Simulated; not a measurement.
# Layer-resolved density of states of Se/Mo(110)

The density of states of Se/Mo(110), projected onto the atoms of each layer (PBE, 6 × 6 k-points in the plane). Symbols along the top name the layers, the dashed line is the Fermi level. The brightest or darkest 1 % of values share one colour.

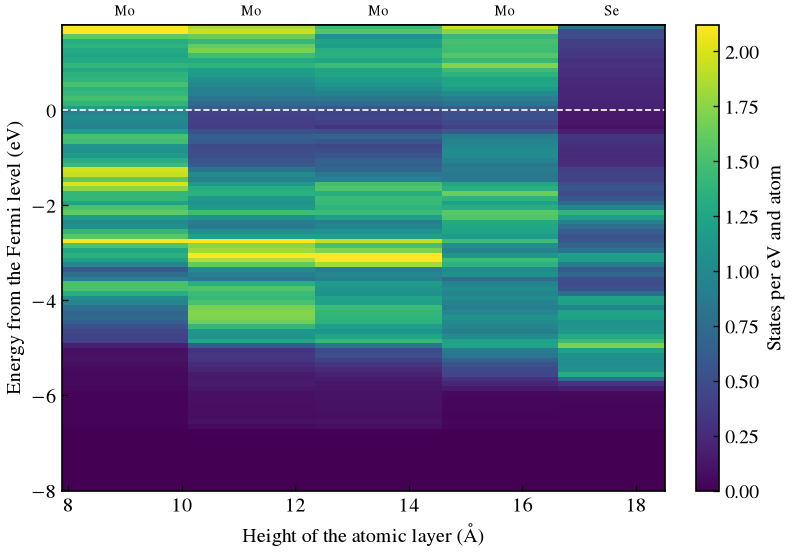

The filled Se states in this window gather around −4.6 eV: 40 % of them lie within 0.75 eV of it. Within 1 eV of the Fermi level the Mo layer at 9.0 Å has the most states, 1.26 per eV and atom, and the Se layer at 17.6 Å the fewest, 0.23. There is one Se atom to 14.0 Å² of surface. Se sits on the upper face alone. The lower face is bare. Only some of the empty bands were computed, so the map stops below the last of them and may lack states near its top.

Cost of the run (relaxation of atoms and DOS, PBE, Mo8Se, 18 atoms, k-mesh 6×6×1, cutoff 420 eV): 5.5 min of wall time on 4 threads of Arm Neoverse V2, shared host.
